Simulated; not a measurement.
# ZrTiO4: further runs on a relaxed guess

Aim: for this structure of ZrTiO4, see whether it has a gap, which orbitals make up the states near it and how charge is shared and locate the band edges and the effective masses.

Method: DFT PBE, scalar-relativistic, plane waves, PAW.

1 further run of the same task is left out (set aside as unsound or not needed).

**1. Starting point**

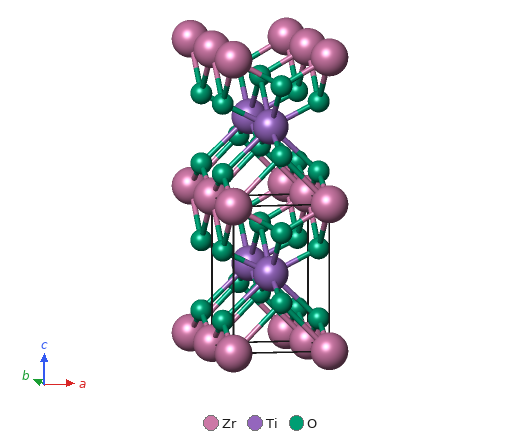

The starting structure, seen slightly off an axis (zirconium pink, titanium purple, oxygen teal). 1×2×2 cells are drawn. Atoms on the faces are drawn again on the opposite ones.

As a file:

```xyz
6
Lattice="3.5129 0.0000 0.0000 0.0000 3.5129 0.0000 0.0000 0.0000 5.2818" Properties=species:S:1:pos:R:3 pbc="T T T"
Zr    0.0000    0.0000    0.0000
Ti    1.7565    1.7565    2.6409
O     0.0000    1.7565    0.9922
O     0.0000    1.7565    3.5091
O     1.7565    0.0000    1.7727
O     1.7565    0.0000    4.2896
```

It is the end of an earlier relaxation with the same method, from a generated guess; it is a trial structure. At a tolerance of 0.02 Å it has space group P-4m2 (No. 115); it has 10.86 Å³/atom, an uncorrected energy of -3.09 eV/atom over the elements.

**2. Electronic structure at the relaxed geometry**

File input.yaml:

```yaml
crystal:
  lattice:
    - [3.5129243413, 0.0, 0.0]
    - [0.0, 3.5129243413, 0.0]
    - [0.0, 0.0, 5.2817982842]
  atoms:
    - { symbol: Zr, position: [0.0, 0.0, 0.0] }
    - { symbol: Ti, position: [0.5, 0.5, 0.5] }
    - { symbol: O, position: [0.0, 0.5, 0.1878457584] }
    - { symbol: O, position: [0.0, 0.5, 0.6643687168] }
    - { symbol: O, position: [0.5, 0.0, 0.3356312832] }
    - { symbol: O, position: [0.5, 0.0, 0.8121542416] }
basis:
  ecutwfc: 420
kpoints:
  mp_grid: { grid: [8, 8, 6] }
  band_path:
    path:
      - [[0.0, 0.0, 0.0], [0.0, 0.5, 0.0], [0.5, 0.5, 0.0], [0.0, 0.0, 0.0], [0.0, 0.0, 0.5], [0.0, 0.5, 0.5], [0.5, 0.5, 0.5], [0.0, 0.0, 0.5]]
      - [[0.0, 0.5, 0.0], [0.0, 0.5, 0.5]]
      - [[0.5, 0.5, 0.0], [0.5, 0.5, 0.5]]
    npoints: 14
hamiltonian:
  xc: pbe
scf:
  occupations: { method: gaussian, width: 0.02 }
  n_extra_bands: 15
output:
  forces: true
  stress: true
  eigenvalues: true
  populations: true
  dos: { projected: true, de: 0.02, nscf_kmesh: { grid: [12, 12, 9] } }
  bader: true
  write_density: true
  write_potential: true
  elf: true
  volumetric_format: npy
```

Command:

```console
$ dft run input.yaml --threads 1 --pin off --max-ram 2560MiB --backend cpu --events-out ev --progress --plain --runs-dir out
```

Standard output:

```text
Warning: RAYON_NUM_THREADS=1 ignored (pool sized by the plan → 1); use --threads N
scf.n_extra_bands = 15 over 24 filled bands (N_el = 48.0): the run solves 39 bands
Engine: dft, x86_64-unknown-linux-gnu
Pseudopotentials: kind: paw
Pseudopotential: Zr, paw, valence charge 12, recommended cutoff 420 eV (normal), Zr.paw
Pseudopotential: Ti, paw, valence charge 12, recommended cutoff 420 eV (normal), Ti.paw
Pseudopotential: O, paw, valence charge 6, recommended cutoff 420 eV (normal), O.paw
Functional definition: PBE
  parameter kappa = 0.804
  parameter beta = 0.06672455060314922
  exchange = pbe_x(kappa = kappa, mu = beta*pi^2/3)
  correlation = pbe_c(beta = beta)
Crystal: 6 atoms, lattice volume = 65.181 Å³
Basis set: ecut = 420 eV, 1277 PW (Γ), exchange–correlation on 48×48×72 points (8 copies of the dense FFT grid, shifted against one another)
Bands: 39, of which v1, the nominal top of the filled ones, is band 24 counted from 1 (23 counted from 0)
Symmetry: 8 space group operations
Space group: P-4m2 (ITA 115), of the structure as read, at distance tolerance 4.0e-5 Å
k-points: 60 of 384 (time reversal used)
Non-local potential: Zr, projectors of the file, l = 0: 3, l = 1: 2, l = 2: 2, l = 3: 2
Non-local potential: Ti, projectors of the file, l = 0: 3, l = 1: 2, l = 2: 3, l = 3: 1
Non-local potential: O, projectors of the file, l = 0: 2, l = 1: 2, l = 2: 1
PAW form: soft (Blöchl's): semilocal exchange-correlation on the pseudo side does not see the compensation charge
PAW one-centre angular grid: Zr, 590 points (default); XC on 64 Gauss nodes
PAW one-centre angular grid: Ti, 590 points (default); XC on 64 Gauss nodes
PAW one-centre angular grid: O, 110 points (default); XC on 64 Gauss nodes
Initial density: superposition of atomic densities (neutral atoms: chi_scale 0, normalization atom), corrected by the library's trained network
Initial wavefunctions: pseudopotential atomic-orbital guess
Functional: x = pbe(κ = 0.804, μ = 0.2195149727645171), c = pbe(β = 0.06672455060314922)
SCF iter   1: F=—  HF=-8961.930550 eV  |F-HF|=—  |Δ(HF+E_count)|=         —  Δρ=4.38e-3  dr2=6.15e-3  ethr=1.77e-3  ⟨swp⟩=5.9  Hψ=9801  notcnv=0  defer=121
preconditioner: auto → Resta (q_TF=auto, 2.593 Å⁻¹)  ε∞=3.8  [insulator: Δε(μ)=2.362 eV  Ē_g=16.997 eV  σ=0.020 eV  W_gap=1.00  n_scr=20 (ndim 8)  ℏωp=28.4 eV  f_vac=0.016  D(μ)=0.00/eV (n_scr^D=0)  ε∞_Penn≈3.8]
SCF iter   2: F=—  HF=-8961.931277 eV  |F-HF|=—  |Δ(HF+E_count)|=   7.27e-4  Δρ=2.60e-3  dr2=2.46e-3  ethr=1.28e-5  ⟨swp⟩=2.0  Hψ=3444  notcnv=0  defer=431
SCF iter   3: F=—  HF=-8961.931503 eV  |F-HF|=—  |Δ(HF+E_count)|=   2.26e-4  Δρ=1.54e-3  dr2=1.07e-3  ethr=5.13e-6  ⟨swp⟩=2.2  Hψ=3091  notcnv=0  defer=431
SCF iter   4: F=—  HF=-8961.931603 eV  |F-HF|=—  |Δ(HF+E_count)|=   1.00e-4  Δρ=2.57e-4  dr2=3.54e-5  ethr=2.22e-6  ⟨swp⟩=2.6  Hψ=3135  notcnv=0  defer=431
SCF iter   5: F=—  HF=-8961.931500 eV  |F-HF|=—  |Δ(HF+E_count)|=   1.04e-4  Δρ=1.22e-4  dr2=7.94e-6  ethr=7.37e-8  ⟨swp⟩=2.0  Hψ=2570  notcnv=0  defer=431
SCF iter   6: F=—  HF=-8961.931501 eV  |F-HF|=—  |Δ(HF+E_count)|=   1.16e-6  Δρ=4.95e-5  dr2=1.57e-6  ethr=1.66e-8  ⟨swp⟩=2.0  Hψ=2661  notcnv=0  defer=431
SCF iter   7: F=—  HF=-8961.931501 eV  |F-HF|=—  |Δ(HF+E_count)|=   3.10e-7  Δρ=1.52e-5  dr2=1.38e-7  ethr=3.27e-9  ⟨swp⟩=2.0  Hψ=2590  notcnv=0  defer=431
SCF iter   8: F=-8961.931501 eV  HF=-8961.931501 eV  |F-HF|=5.84e-9  |Δ(HF+E_count)|=   1.40e-7  Δρ=2.55e-6  dr2=3.11e-9  ethr=2.08e-10  ⟨swp⟩=12.7  Hψ=14351  notcnv=0
SCF 1 converged in 8 iterations: F = -8961.931501 eV  dr2 = 3.11e-9
NSCF: frozen V_eff on 129 k-points
NSCF: frozen V_eff on 140 k-points
SCF converged after 8 iterations
Free energy (F): -8961.931501 eV
Harris-Foulkes:  -8961.931501 eV  (|F-HF|=5.84e-9)
Internal energy: -8961.931501 eV  (E = F + TS)
E sigma→0 (E₀):  -8961.931501 eV
Fermi energy:    11.298647 eV
--- Per-component energies (eV) ---
  E_band       = -260.047723
  E_kinetic    = 1308.833837
  E_local      = -2640.637794  (includes V_loc(G=0)·N_el)
  E_nonlocal   = 270.723277
  E_hartree    = 941.273970
  E_xc         = -557.656271
  E_vxc        = -693.920612  (∫ρ·V_xc dr)
  E_paw        = -4629.634680  (= ΣΔE_a)
  E_vpaw       = -387.604550  (= ΣTr[D̂ρ^β])
  E_aug_tail   = 0.010065  (compensation charges beyond the density's cutoff)
  E_ewald      = -3654.843906
  E_smearing   = -0.000000  (= −TS)
  E_closure    = 0.000000  (closes the sum)
  Σ components = -8961.931501   (vs F -8961.931501, Δ=0.00e0)
--- Forces (eV/Å), atoms counted from 1 ---
  atom   1  Zr    -0.00000000     0.00000000     0.00000000
  atom   2  Ti    -0.00000000     0.00000000     0.00000000
  atom   3  O      0.00000000     0.00000000    -0.00194612
  atom   4  O     -0.00000000     0.00000000    -0.00531837
  atom   5  O     -0.00000000     0.00000000     0.00531837
  atom   6  O      0.00000000    -0.00000000     0.00194612
  max |Σ_I F_I| component: 5.27e-16 eV/Å
--- Stress (GPa, compression-positive) ---
       -0.032178      -0.000000      -0.000000
       -0.000000      -0.032178      -0.000000
       -0.000000      -0.000000      -0.014440
  P = ⅓ Tr σ = -0.0263 GPa (-0.263 kbar)
--- Band table (eV; the first three rows and the last of 60) ---
  k-point 0: bands = ["-46.6292", "-37.1279", "-22.9103", "-22.7547", "-22.7547", "-15.4601", "-15.1500", "-15.1500", "-7.6180", "-6.2137", "-6.0135", "-5.5082", "5.4861", "5.5914", "5.8586", "5.8586", "7.5087", "7.5087", "8.4368", "8.4368", "8.6499", "9.8112", "10.0487", "10.0487", "12.4996", "13.4397", "14.9903", "15.0156", "15.2895", "15.2895", "15.6731", "17.2579", "18.6291", "19.2315", "19.2315", "23.0259", "23.2419", "25.1732", "25.5551"]
  k-point 1: bands = ["-46.6292", "-37.1280", "-22.9101", "-22.7547", "-22.7547", "-15.4643", "-15.1500", "-15.1500", "-7.5255", "-6.2279", "-6.0862", "-5.5421", "5.6085", "5.8766", "5.9035", "5.9035", "7.2890", "7.2890", "8.3694", "8.6371", "8.6371", "9.4505", "10.0607", "10.0607", "12.5073", "13.4530", "14.9754", "15.1127", "15.2729", "15.2729", "15.7310", "17.5569", "18.6827", "19.1587", "19.1587", "21.8034", "23.8779", "25.3549", "25.8638"]
  k-point 2: bands = ["-46.6292", "-37.1280", "-22.9096", "-22.7547", "-22.7547", "-15.4727", "-15.1501", "-15.1501", "-7.2675", "-6.5053", "-6.0141", "-5.6507", "6.0222", "6.0222", "6.0665", "6.5556", "6.9364", "6.9364", "7.6780", "8.5804", "8.9229", "8.9229", "10.0838", "10.0838", "12.5230", "13.4900", "14.9454", "15.2394", "15.2394", "15.2983", "15.8345", "18.2356", "18.7947", "19.0150", "19.0150", "20.5766", "23.7933", "25.3551", "26.6499"]
  k-point 59: bands = ["-46.6188", "-37.0806", "-22.8775", "-22.8663", "-22.8663", "-15.7135", "-15.7135", "-15.2132", "-6.2048", "-6.2048", "-5.4930", "-5.4930", "5.3797", "5.9124", "5.9339", "6.5327", "7.7752", "7.7752", "7.9125", "8.4544", "8.6893", "8.6893", "9.6713", "9.9938", "12.9404", "13.5476", "13.5476", "14.1341", "15.1660", "15.5149", "16.3573", "16.4196", "16.4196", "18.5217", "23.1844", "23.7039", "25.6320", "25.7819", "25.7819"]
--- Löwdin populations: 6 sites ---
  site symbol       q [e]
     0     Zr     10.6039
     1     Ti     10.6067
     2      O      6.6544
     3      O      6.6496
     4      O      6.6496
     5      O      6.6544
  spilling = 0.003780 (of n_electrons = 48.000000)
--- Bader charges: 6 sites ---
  site symbol  charge [e]  shift [e]
     0     Zr      2.5798     0.0015
     1     Ti      2.2605     0.0032
     2      O     -1.2498     0.0009
     3      O     -1.1704     0.0015
     4      O     -1.1704     0.0015
     5      O     -1.2498     0.0009
  estimated error of the sums over rays = 4.7e-4 e
```

Wall time 1.9 min (1 thread of Intel Xeon Platinum 8259CL at 2.50GHz (Skylake/Cascade Lake), shared host); peak memory 0.54 GiB.

Per atom:

| atom | Löwdin electrons | Bader charge (e) | Bader volume (Å³) |
| --- | --- | --- | --- |
| Zr1 | 10.60 | +2.58 | 10.1 |
| Ti2 | 10.61 | +2.26 | 7.6 |
| O3 | 6.65 | -1.25 | 11.9 |
| O4 | 6.65 | -1.17 | 11.9 |
| O5 | 6.65 | -1.17 | 11.9 |
| O6 | 6.65 | -1.25 | 11.9 |

The Löwdin counts miss 0.18 of the 48 electrons, which the atomic orbitals do not span, so they are no charges.

bands.tsv at the labelled points (eV, zero at the valence-band top; the bands nearest the gap):

```tsv
point	band 21	band 22	band 23	band 24	band 25	band 26	band 27	band 28
Γ	-1.45	-0.29	-0.05	-0.05	2.40	3.34	4.89	4.92
X	-1.52	-1.22	-0.22	-0.19	2.62	3.38	3.45	4.88
M	-0.86	-0.83	-0.69	-0.69	2.70	3.46	3.46	3.80
Γ	-1.45	-0.29	-0.05	-0.05	2.40	3.34	4.89	4.92
Z	-1.06	-1.06	0.00	0.00	2.43	3.42	4.83	5.12
R	-1.73	-1.36	-0.73	-0.67	2.56	3.21	3.33	4.19
A	-1.41	-1.41	-0.43	-0.10	2.84	3.45	3.45	4.04
Z	-1.06	-1.06	0.00	0.00	2.43	3.42	4.83	5.12
X	-1.52	-1.22	-0.22	-0.19	2.62	3.38	3.45	4.88
R	-1.73	-1.36	-0.73	-0.67	2.56	3.21	3.33	4.19
M	-0.86	-0.83	-0.69	-0.69	2.70	3.46	3.46	3.80
A	-1.41	-1.41	-0.43	-0.10	2.84	3.45	3.45	4.04
```

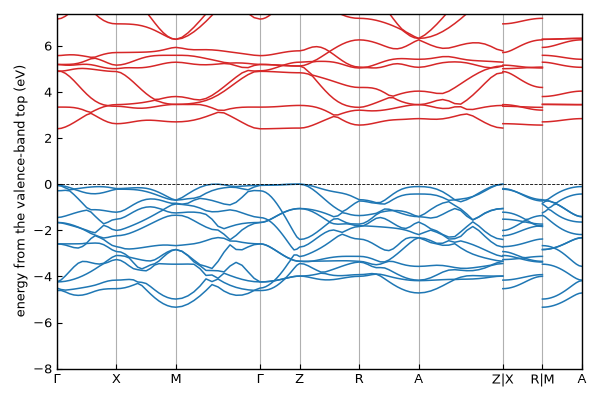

Bands along the path; filled bands blue, empty bands red. Deeper bands lie below the window drawn.

Counts of states by energy window (eV from the valence-band top), total and by projection:

```csv
from,to,total,Zr 4d,Ti 3d,O 2p
-5,-4,3.71,0.53,0.42,2.61
-4,-3,5.59,0.50,0.64,4.19
-3,-2,3.73,0.28,0.27,3.01
-2,-1,5.88,0.35,0.44,4.87
-1,0,5.00,0.14,0.22,4.51
0,1,0.02,0.00,0.00,0.02
1,2,0.00,0.00,0.00,0.00
2,3,1.77,0.04,1.53,0.17
3,4,4.31,0.25,3.27,0.55
4,5,1.93,0.42,1.10,0.33
5,6,5.61,2.63,1.51,1.17
6,7,1.14,0.70,0.10,0.23
7,8,1.88,1.13,0.05,0.32
```

A further 24 or so states lie below the table's range.

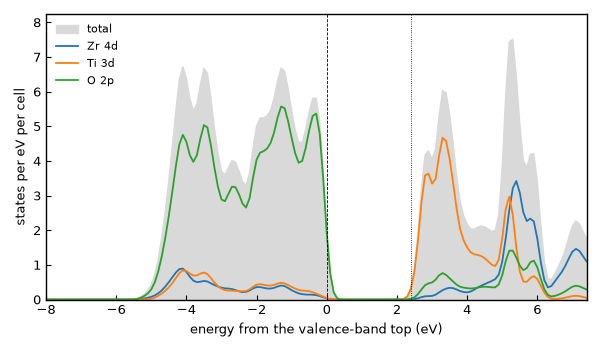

Total and projected density of states, smoothed over about 0.40 eV. The dotted line marks the lowest empty level found on the path.

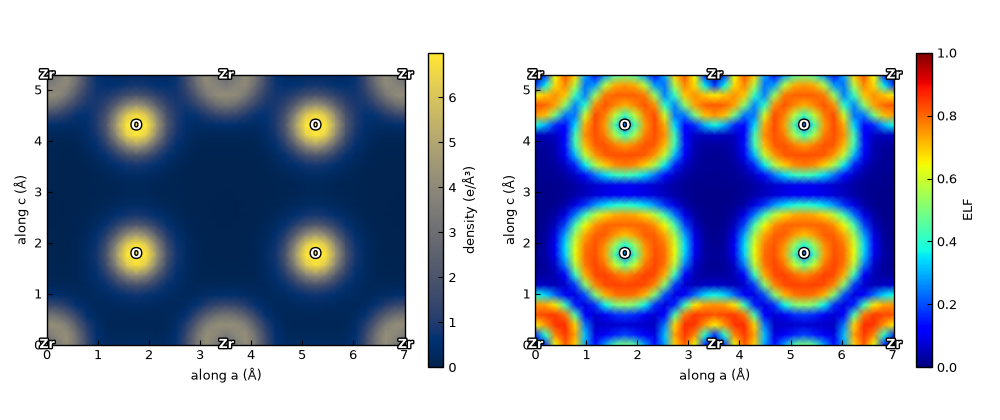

Density (left) and ELF (right) in a lattice plane of the grid's cell (edges 3.51 and 5.28 Å, at 0.000 of the third edge), which holds Zr and O. Only atoms in the plane are labelled; the density scale stops at 6.99 e/Å³. Both are smooth fields of the valence electrons: close to the nuclei they are not physical.

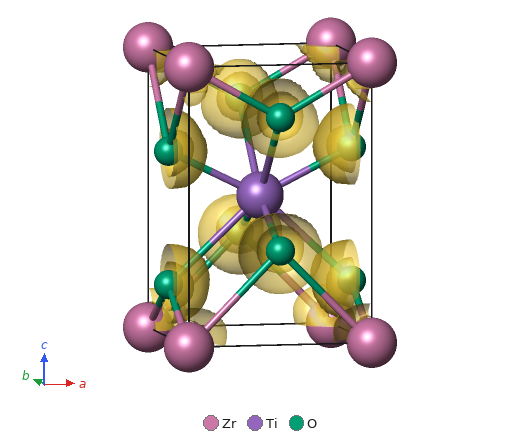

Surface of ELF = 0.78, drawn in one cell.

Maxima of ELF outside the ion cores: 0.84 in the shell around O, 0.6 Å from O.

**3. Band edges anywhere in the zone**

File input.yaml:

```yaml
crystal:
  lattice:
    - [3.5129243413, 0.0, 0.0]
    - [0.0, 3.5129243413, 0.0]
    - [0.0, 0.0, 5.2817982842]
  atoms:
    - { symbol: Zr, position: [0.0, 0.0, 0.0] }
    - { symbol: Ti, position: [0.5, 0.5, 0.5] }
    - { symbol: O, position: [0.0, 0.5, 0.1878457584] }
    - { symbol: O, position: [0.0, 0.5, 0.6643687168] }
    - { symbol: O, position: [0.5, 0.0, 0.3356312832] }
    - { symbol: O, position: [0.5, 0.0, 0.8121542416] }
basis:
  ecutwfc: 420
kpoints:
  mp_grid: { grid: [8, 8, 6] }
  band_path: { path: [VBM, CBM], npoints: 2 }
hamiltonian:
  xc: pbe
scf:
  occupations: { method: gaussian, width: 0.02 }
output:
  forces: false
  stress: false
  eigenvalues: true
checkpoint:
  read: start.run
  write: ck
  compress: false
  write_wavefunctions: false
  write_every: 100000
```

Command:

```console
$ dft run input.yaml --threads 1 --pin off --max-ram 2560MiB --backend cpu --events-out ev --progress --plain --runs-dir out
```

Standard output, shortened:

```text
Warning: checkpoint.read: basis.xc_grid differs: saved 2, current 1 (points along each axis for each point of the dense box; where the key is left out runs that use forces, runs that use the stress, dielectric runs by a finite field, finite-displacement phonons, runs of [...]
Warning: RAYON_NUM_THREADS=1 ignored (pool sized by the plan → 1); use --threads N
[...]
Pseudopotentials: kind: paw
Pseudopotential: Zr, paw, valence charge 12, recommended cutoff 420 eV (normal), Zr.paw
Pseudopotential: Ti, paw, valence charge 12, recommended cutoff 420 eV (normal), Ti.paw
Pseudopotential: O, paw, valence charge 6, recommended cutoff 420 eV (normal), O.paw
Functional definition: PBE
[...]
Crystal: 6 atoms, lattice volume = 65.181 Å³
Basis set: ecut = 420 eV, 1277 PW (Γ)
Bands: 30, of which v1, the nominal top of the filled ones, is band 24 counted from 1 (23 counted from 0)
Symmetry: 8 space group operations
Space group: P-4m2 (ITA 115), of the structure as read, at distance tolerance 4.0e-5 Å
k-points: 60 of 384 (time reversal used)
[...]
SCF iter   1: F=—  HF=-8961.931523 eV  |F-HF|=—  |Δ(HF+E_count)|=         —  Δρ=6.17e-6  dr2=9.45e-9  ethr=2.60e-8  ⟨swp⟩=3.1  Hψ=12756  notcnv=0
[...]
SCF iter   2: F=-8961.931523 eV  HF=-8961.931523 eV  |F-HF|=7.82e-9  |Δ(HF+E_count)|=   1.25e-8  Δρ=3.59e-6  dr2=3.53e-9  ethr=1.97e-11  ⟨swp⟩=4.3  Hψ=4889  notcnv=0
[...]
NSCF: frozen V_eff on 40 k-points
NSCF: frozen V_eff on 40 k-points
NSCF: frozen V_eff on 40 k-points
NSCF: frozen V_eff on 40 k-points
NSCF: frozen V_eff on 24 k-points
NSCF: frozen V_eff on 10 k-points
NSCF: frozen V_eff on 21 k-points
NSCF: frozen V_eff on 12 k-points
NSCF: frozen V_eff on 30 k-points
NSCF: frozen V_eff on 2 k-points
NSCF: frozen V_eff on 11 k-points
NSCF: frozen V_eff on 5 k-points
NSCF: frozen V_eff on 17 k-points
NSCF: frozen V_eff on 2 k-points
NSCF: frozen V_eff on 3 k-points
SCF converged after 2 iterations
Free energy (F): -8961.931523 eV
[...]
E sigma→0 (E₀):  -8961.931523 eV
Fermi energy:    11.298656 eV
[...]
--- Band table (eV; the first three rows and the last of 60) ---
[...]
```

Wall time 24 s (1 thread of Intel Xeon Platinum 8259CL at 2.50GHz (Skylake/Cascade Lake), shared host); peak memory 0.41 GiB.

start.run is the saved state of the run that this one goes on from.

(Part 1 of 2 ends here.)
